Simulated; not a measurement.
# 1T-MgCl₂ 3 layers: electron bands in an electric field

1T-MgCl₂ 3 layers, with a = 3.624 Å in the plane. A PBE calculation by the program (a plane-wave cutoff of 420 eV and 18 × 18 × 1 k-points). The field stands at right angles to the layer. Each panel has its zero at its own valence-band top.

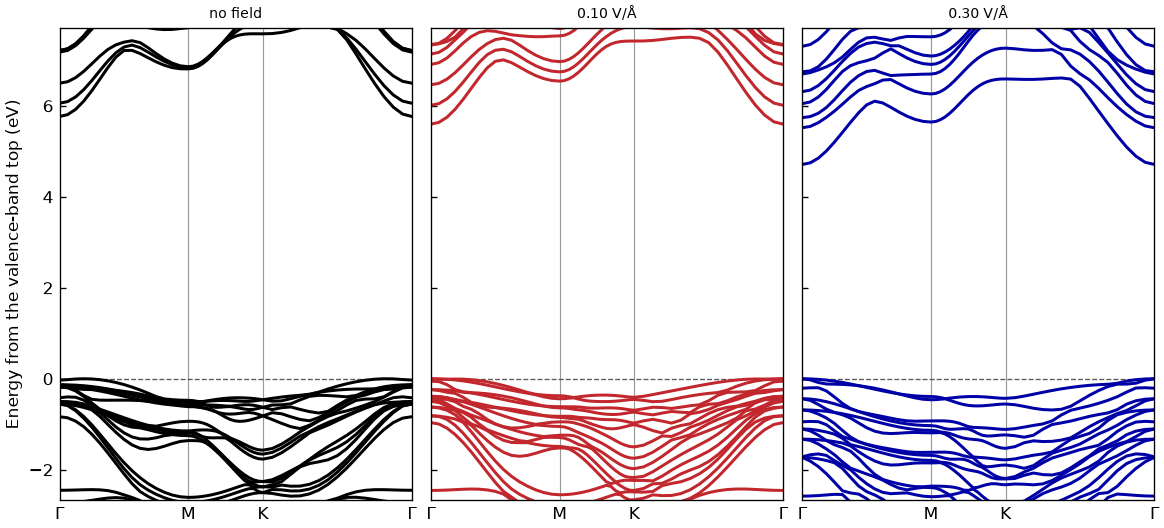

| field | gap on the path (eV) | smallest vertical gap (eV) | valence top | conduction bottom |
| --- | --- | --- | --- | --- |
| no field | 5.77 | 5.80 | between Γ and K (about 19 % of the way from Γ) | Γ |
| 0.10 V/Å | 5.60 | 5.60 | Γ | Γ |
| 0.30 V/Å | 4.71 | 4.71 | Γ | Γ |

The gap on this path is largest with no field, 5.77 eV, and smallest with 0.30 V/Å, 4.71 eV. PBE as a rule gives too small a gap, so the measured one is probably larger.

Wall times of the underlying runs (PBE-D3(BJ), MgCl2, 9 atoms, k-mesh 18×18×1, cutoff 420 eV), all on 4 threads of Intel Xeon at 2.50GHz (Skylake/Cascade Lake), shared host:

| run | runs | wall time |
| --- | --- | --- |
| SCF, bands and DOS | 1 | 57 s |
| SCF and bands | 2 | 56 to 59 s each |
